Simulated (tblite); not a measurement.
# Run report: C6H11GaO, geometry relaxation (part 3 of 3)

The same run, continued: C6H11GaO; GFN2-xTB geometry optimisation, gas phase (tblite 0.8.0). It belongs to a series of runs on one base structure; here: H on C replaced by isopropenyl.

Geometry of the input (Å):
```
C  1.8672  1.1829  -1.1347
C  1.6551  0.3697  -0.1267
C  2.8687  -0.0005  0.7255
C  0.3458  -0.2097  0.2405
O  -0.7100  0.1857  -0.5948
C  -1.9723  -0.3303  -0.3079
C  -2.2662  -1.6100  -0.4090
Ga -3.2950  0.9282  0.2787
H  2.8508  1.5727  -1.3454
H  1.0150  1.4683  -1.7566
H  2.5650  0.2405  1.7818
H  3.7455  0.5588  0.3925
H  2.9705  -1.0926  0.6592
H  0.3609  -1.3216  0.2795
H  0.0742  0.1659  1.2621
H  -3.2735  -1.9039  -0.1384
H  -1.5612  -2.3687  -0.7225
H  -3.6936  1.7204  -0.8778
H  -3.5566  0.4535  1.7866
```

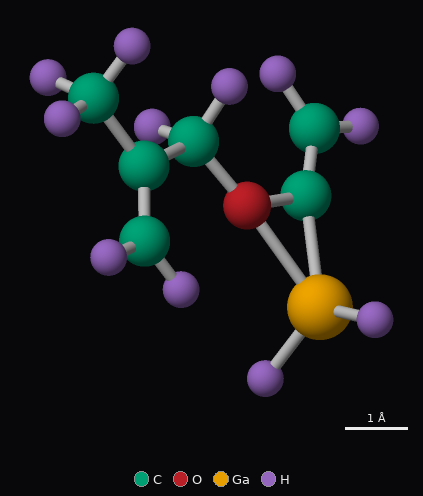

Fig. 1: The geometry at step 225 of the log (ball-and-stick view, seen at a tilt).

Trajectory as extended XYZ, continued:
```
19
Properties=species:S:1:pos:R:3:forces:R:3 step=184 energy=-643.03360
C     1.2108    1.6419   -0.5702    0.0060  -0.0140   0.0190
C     1.4044    0.4572   -0.0141   -0.0070   0.0050  -0.0150
C     2.7006    0.0454    0.6164   -0.0070   0.0010  -0.0080
C     0.3267   -0.5967    0.0410    0.0040  -0.0040   0.0070
O    -0.9466    0.0007   -0.1298    0.0070   0.0040   0.0080
C    -2.1473   -0.7676   -0.0923    0.0120  -0.0160   0.0050
C    -2.1813   -2.0809    0.0530   -0.0140   0.0000  -0.0060
Ga   -2.6478    1.1373   -0.3180   -0.0160   0.0080  -0.0050
H     1.9914    2.3827   -0.6000   -0.0080  -0.0140  -0.0030
H     0.2642    1.9235   -1.0122    0.0080   0.0050   0.0140
H     2.6143    0.0877    1.7024    0.0010  -0.0170  -0.0130
H     3.5064    0.7055    0.3091   -0.0060   0.0060   0.0110
H     2.9518   -0.9766    0.3390    0.0160  -0.0010  -0.0040
H     0.4958   -1.3374   -0.7555   -0.0090   0.0110   0.0030
H     0.3590   -1.1162    1.0091    0.0110   0.0170  -0.0030
H    -3.1326   -2.5848    0.0673    0.0030  -0.0020   0.0030
H    -1.3085   -2.7115    0.1551    0.0050   0.0140   0.0060
H    -2.7150    1.7512   -1.7488   -0.0020   0.0020   0.0070
H    -2.7562    2.0478    0.9408   -0.0050  -0.0050  -0.0250
19
Properties=species:S:1:pos:R:3:forces:R:3 step=195 energy=-643.03608
C     1.2080    1.6546   -0.5381   -0.0070  -0.0210   0.0510
C     1.4037    0.4543   -0.0178    0.0060   0.0260  -0.0270
C     2.7006    0.0278    0.6024   -0.0080  -0.0040  -0.0150
C     0.3246   -0.5974    0.0145    0.0050   0.0090   0.0130
O    -0.9484    0.0045   -0.1427   -0.0180  -0.0030  -0.0100
C    -2.1489   -0.7646   -0.0874    0.0420   0.0050   0.0120
C    -2.1726   -2.0740    0.0907    0.0150   0.0060   0.0340
Ga   -2.6571    1.1347   -0.3495    0.0090   0.0040  -0.0070
H     1.9865    2.3956   -0.5437    0.0400   0.0280  -0.0160
H     0.2591    1.9541   -0.9617   -0.0080  -0.0090  -0.0120
H     2.6021    0.0162    1.6880    0.0060  -0.0180  -0.0050
H     3.4987    0.7150    0.3372   -0.0070  -0.0070   0.0030
H     2.9715   -0.9767    0.2799   -0.0040   0.0270  -0.0090
H     0.4882   -1.3243   -0.7956    0.0040   0.0070   0.0100
H     0.3629   -1.1302    0.9738   -0.0160  -0.0170   0.0200
H    -3.1160   -2.5881    0.1299   -0.0460  -0.0120  -0.0160
H    -1.2922   -2.6896    0.2144    0.0010  -0.0030  -0.0180
H    -2.7175    1.7244   -1.7917   -0.0050  -0.0070   0.0110
H    -2.7631    2.0727    0.8896   -0.0090  -0.0100  -0.0210
19
Properties=species:S:1:pos:R:3:forces:R:3 step=205 energy=-643.04222
C     1.1977    1.6762   -0.4807    0.0000  -0.0400   0.0360
C     1.4019    0.4605   -0.0016    0.0180   0.0350  -0.0080
C     2.7172    0.0138    0.5597   -0.0090  -0.0230   0.0080
C     0.3245   -0.5927    0.0371   -0.0120   0.0230   0.0120
O    -0.9469    0.0023   -0.1508   -0.0410   0.0070   0.0010
C    -2.1502   -0.7626   -0.0857    0.0410   0.0150   0.0030
C    -2.1825   -2.0662    0.1281    0.0220  -0.0060  -0.0090
Ga   -2.6541    1.1286   -0.4057    0.0040  -0.0280   0.0160
H     1.9869    2.4059   -0.5026    0.0130   0.0390   0.0060
H     0.2366    1.9948   -0.8599   -0.0200   0.0060  -0.0340
H     2.6205   -0.1544    1.6310    0.0040  -0.0170   0.0440
H     3.4819    0.7682    0.4001    0.0010  -0.0310  -0.0370
H     3.0309   -0.9250    0.1053    0.0200   0.0310  -0.0220
H     0.5053   -1.3328   -0.7566   -0.0080  -0.0070  -0.0010
H     0.3467   -1.1100    1.0056    0.0040  -0.0050   0.0210
H    -3.1297   -2.5743    0.1561   -0.0420  -0.0150   0.0160
H    -1.3075   -2.6841    0.2756    0.0060  -0.0040  -0.0090
H    -2.6747    1.6630   -1.8655   -0.0050   0.0260  -0.0190
H    -2.8142    2.0981    0.8028    0.0030  -0.0070  -0.0230
19
Properties=species:S:1:pos:R:3:forces:R:3 step=215 energy=-643.04657
C     1.1861    1.6951   -0.4153   -0.0030  -0.0080   0.0190
C     1.4013    0.4670    0.0252    0.0060   0.0030   0.0000
C     2.7367   -0.0022    0.5187    0.0150  -0.0380  -0.0050
C     0.3212   -0.5848    0.0704   -0.0080   0.0070   0.0010
O    -0.9482    0.0021   -0.1551    0.0000   0.0030  -0.0130
C    -2.1488   -0.7630   -0.0866    0.0000   0.0180   0.0020
C    -2.1911   -2.0611    0.1570    0.0060  -0.0100  -0.0020
Ga   -2.6561    1.1141   -0.4753    0.0010  -0.0020   0.0040
H     1.9717    2.4301   -0.4351    0.0060  -0.0020  -0.0020
H     0.2174    2.0217   -0.7699   -0.0160   0.0070  -0.0010
H     2.6623   -0.3396    1.5526    0.0070   0.0240  -0.0250
H     3.4701    0.7973    0.4611   -0.0220  -0.0180   0.0060
H     3.0889   -0.8430   -0.0791   -0.0150   0.0100   0.0080
H     0.5125   -1.3488   -0.6985    0.0120   0.0130   0.0150
H     0.3247   -1.0748    1.0543    0.0090  -0.0020   0.0020
H    -3.1452   -2.5578    0.1961   -0.0040  -0.0120  -0.0080
H    -1.3231   -2.6847    0.3226    0.0030   0.0110   0.0090
H    -2.6623    1.6191   -1.9488   -0.0010  -0.0020  -0.0030
H    -2.8279    2.1224    0.6984    0.0020  -0.0010  -0.0050
19
Properties=species:S:1:pos:R:3:forces:R:3 step=225 energy=-643.04761
C     1.1697    1.7124   -0.3481   -0.0020   0.0170   0.0000
C     1.3978    0.4708    0.0443   -0.0060  -0.0010   0.0000
C     2.7464   -0.0154    0.4820   -0.0030  -0.0060  -0.0070
C     0.3208   -0.5839    0.0789   -0.0120  -0.0040  -0.0020
O    -0.9465   -0.0067   -0.1798    0.0090   0.0120  -0.0020
C    -2.1510   -0.7638   -0.0948    0.0010   0.0040  -0.0020
C    -2.2004   -2.0529    0.1922    0.0070  -0.0150  -0.0020
Ga   -2.6484    1.1049   -0.5339    0.0100  -0.0010  -0.0040
H     1.9539    2.4494   -0.3668   -0.0050  -0.0080   0.0050
H     0.1907    2.0465   -0.6677    0.0010   0.0160   0.0030
H     2.6905   -0.4466    1.4806    0.0050   0.0060  -0.0030
H     3.4616    0.8014    0.4912    0.0050  -0.0040  -0.0020
H     3.1082   -0.7883   -0.1953   -0.0070  -0.0100   0.0040
H     0.5368   -1.3531   -0.6774   -0.0080  -0.0110  -0.0050
H     0.3081   -1.0657    1.0663    0.0000   0.0050   0.0180
H    -3.1551   -2.5484    0.2381    0.0060   0.0050  -0.0020
H    -1.3342   -2.6703    0.3873    0.0050   0.0000   0.0010
H    -2.6350    1.5771   -2.0184   -0.0020  -0.0040   0.0010
H    -2.8236    2.1419    0.6139   -0.0030  -0.0010   0.0000
19
Properties=species:S:1:pos:R:3:forces:R:3 step=236 energy=-643.04906
C     1.1659    1.7302   -0.2926    0.0030  -0.0140   0.0060
C     1.3934    0.4768    0.0623   -0.0140   0.0170  -0.0010
C     2.7537   -0.0362    0.4277   -0.0120   0.0150   0.0010
C     0.3078   -0.5664    0.1302   -0.0030  -0.0040   0.0040
O    -0.9523    0.0046   -0.1674    0.0010   0.0000   0.0020
C    -2.1509   -0.7656   -0.1090    0.0070   0.0080  -0.0050
C    -2.1898   -2.0506    0.1972   -0.0060   0.0000   0.0040
Ga   -2.6496    1.0923   -0.5886   -0.0010  -0.0040  -0.0010
H     1.9612    2.4537   -0.3317    0.0100   0.0080   0.0050
H     0.1808    2.0900   -0.5614   -0.0080  -0.0090   0.0030
H     2.7223   -0.5548    1.3840    0.0040  -0.0050   0.0140
H     3.4640    0.7816    0.4946    0.0190   0.0070  -0.0100
H     3.1053   -0.7420   -0.3232    0.0000  -0.0230  -0.0130
H     0.5243   -1.3726   -0.5868    0.0060   0.0090   0.0030
H     0.2808   -1.0014    1.1399    0.0050   0.0030   0.0010
H    -3.1377   -2.5592    0.2192   -0.0190  -0.0090   0.0010
H    -1.3230   -2.6514    0.4346    0.0130  -0.0050  -0.0040
H    -2.5863    1.5412   -2.0773   -0.0030   0.0050  -0.0060
H    -2.8797    2.1391    0.5408   -0.0020   0.0000  -0.0030
19
Properties=species:S:1:pos:R:3:forces:R:3 step=246 energy=-643.05058
C     1.1554    1.7507   -0.2106    0.0060  -0.0220   0.0220
C     1.3926    0.4853    0.0905   -0.0120   0.0290  -0.0040
C     2.7656   -0.0485    0.3683   -0.0180   0.0000  -0.0010
C     0.3047   -0.5544    0.1786    0.0080  -0.0130  -0.0020
O    -0.9526    0.0088   -0.1460   -0.0070  -0.0260   0.0000
C    -2.1478   -0.7700   -0.1235    0.0060   0.0140   0.0030
C    -2.1933   -2.0507    0.1996    0.0100   0.0080  -0.0100
Ga   -2.6430    1.0747   -0.6528   -0.0110   0.0140   0.0060
H     1.9509    2.4722   -0.2607    0.0320   0.0200  -0.0110
H     0.1609    2.1235   -0.4171   -0.0290  -0.0010  -0.0020
H     2.7771   -0.5859    1.3144    0.0210  -0.0160   0.0190
H     3.4928    0.7566    0.4118   -0.0140   0.0070  -0.0090
H     3.0633   -0.7436   -0.4158    0.0020  -0.0150   0.0030
H     0.5292   -1.3786   -0.5141   -0.0090   0.0000  -0.0110
H     0.2704   -0.9647    1.1989   -0.0020   0.0180   0.0000
H    -3.1381   -2.5656    0.1906   -0.0170   0.0020   0.0020
H    -1.3332   -2.6430    0.4780    0.0250  -0.0120   0.0040
H    -2.5303    1.5029   -2.1451    0.0020   0.0010  -0.0030
H    -2.9344    2.1396    0.4474    0.0050  -0.0090  -0.0060
19
Properties=species:S:1:pos:R:3:forces:R:3 step=256 energy=-643.05202
C     1.1599    1.7476   -0.2337    0.0000  -0.0050   0.0050
C     1.3925    0.4859    0.0853   -0.0020   0.0060   0.0030
C     2.7608   -0.0449    0.3899    0.0030  -0.0030  -0.0070
C     0.3042   -0.5531    0.1738    0.0000  -0.0030  -0.0010
O    -0.9566    0.0146   -0.1275    0.0030  -0.0020   0.0040
C    -2.1473   -0.7695   -0.1189   -0.0010  -0.0040  -0.0020
C    -2.1840   -2.0597    0.1663   -0.0010   0.0080   0.0050
Ga   -2.6518    1.0813   -0.6190   -0.0010  -0.0040  -0.0030
H     1.9576    2.4676   -0.2906    0.0000   0.0010   0.0020
H     0.1657    2.1170   -0.4508   -0.0040   0.0020  -0.0050
H     2.7909   -0.4678    1.3933   -0.0030   0.0070  -0.0010
H     3.5021    0.7452    0.3200    0.0010  -0.0050   0.0020
H     3.0233   -0.8359   -0.3115    0.0080  -0.0010  -0.0010
H     0.5171   -1.3672   -0.5344    0.0020  -0.0040  -0.0030
H     0.2836   -0.9761    1.1889   -0.0070   0.0020   0.0020
H    -3.1279   -2.5767    0.1501   -0.0030  -0.0020  -0.0020
H    -1.3198   -2.6562    0.4246    0.0050   0.0030  -0.0010
H    -2.5511    1.5246   -2.1083   -0.0010   0.0020   0.0000
H    -2.9289    2.1327    0.4951    0.0010   0.0020   0.0030
```

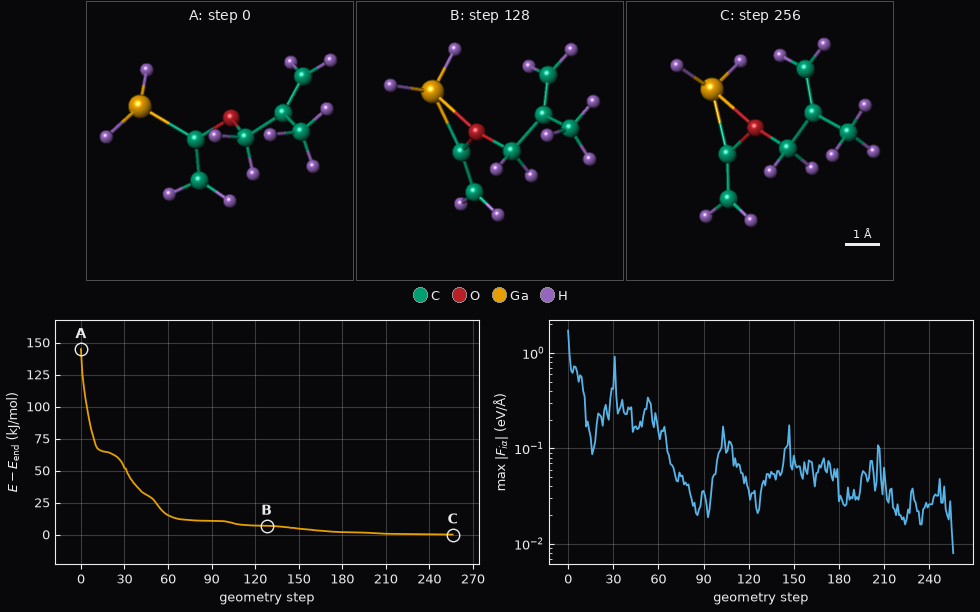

Fig. 2: Frames of the relaxation (ball-and-stick view, seen at a tilt) above the curves, on which the letters mark them (steps are counted from 0).

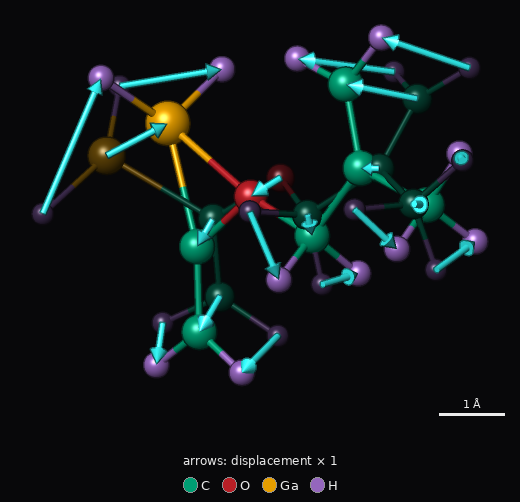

Fig. 3: Start (faint) and end (solid) with the displacements as teal arrows, at true length (ball-and-stick view, seen at a tilt). The two geometries are laid on each other by the best rigid fit. The atom that moves furthest after the best rigid fit is H19 (2.29 Å). By element the largest moves are H 2.29 Å, C 1.18 Å, Ga 1.08 Å, O 0.58 Å. Among the contacts that change: O5–Ga8 2.828 → 2.062 Å, Ga8–H18 1.457 → 1.557 Å, C6–Ga8 1.918 → 1.982 Å, Ga8–H19 1.602 → 1.557 Å. New bonds form: O5–Ga8 (2.83 → 2.06 Å). Among the angles that change: O5–C6–Ga8 116.4° → 72.4°, C7–C6–Ga8 120.5° → 163.5°, H18–Ga8–H19 149.7° → 120.2°. Over 256 geometry steps the energy falls by 144.9 kJ/mol. The largest force component goes from 1.7 to 0.008 eV/Å. (Atoms are counted from 1 in the order of the input.)

Timing: the GFN2-xTB geometry optimisation behind this (19 atoms in its input) took 3.2 s (wall time) on one thread of Arm Neoverse N1, with a peak memory of 0.18 GiB. The host was shared with other jobs.
